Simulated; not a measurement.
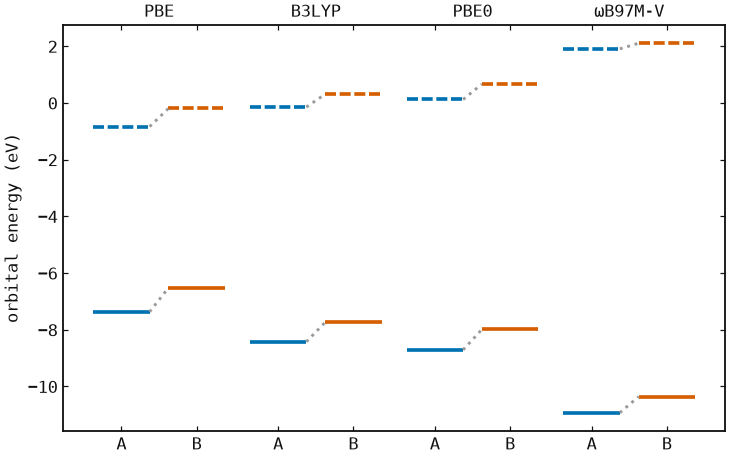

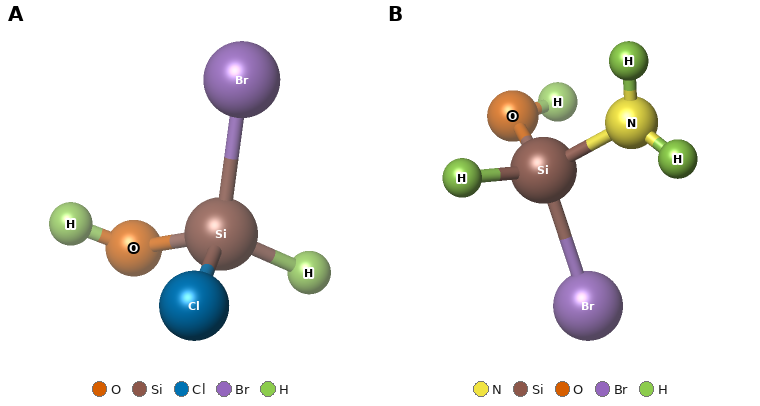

One change: A, SiH₂OBrCl (SMILES O[Si@H](Cl)Br), becomes B, SiNH₄OBr (SMILES N[Si@@H](O)Br). Cl on Si is replaced by NH₂. HOMO (solid) and LUMO (dashed) computed in def2-TZVPP at PBE0-D4/def2-TZVP geometries, both minima by their frequencies, gas phase. Empty levels above zero depend strongly on the basis.

**What does the change do to HOMO and LUMO?**

PBE: the HOMO rises by 0.84 eV, the LUMO rises by 0.64 eV, and the separation goes from 6.53 to 6.33 eV. B3LYP: the HOMO rises by 0.69 eV, the LUMO rises by 0.46 eV, and the separation goes from 8.28 to 8.05 eV. PBE0: the HOMO rises by 0.72 eV, the LUMO rises by 0.54 eV, and the separation goes from 8.83 to 8.65 eV. ωB97M-V: the HOMO rises by 0.57 eV, the LUMO rises by 0.20 eV, and the separation goes from 12.84 to 12.46 eV.

**Do the functionals agree on the effect?**

They agree on the direction for both levels; the HOMO shift lies between 0.57 and 0.84 eV and the LUMO shift between 0.20 and 0.64 eV, while the separations themselves differ by up to 6.3 eV between functionals.
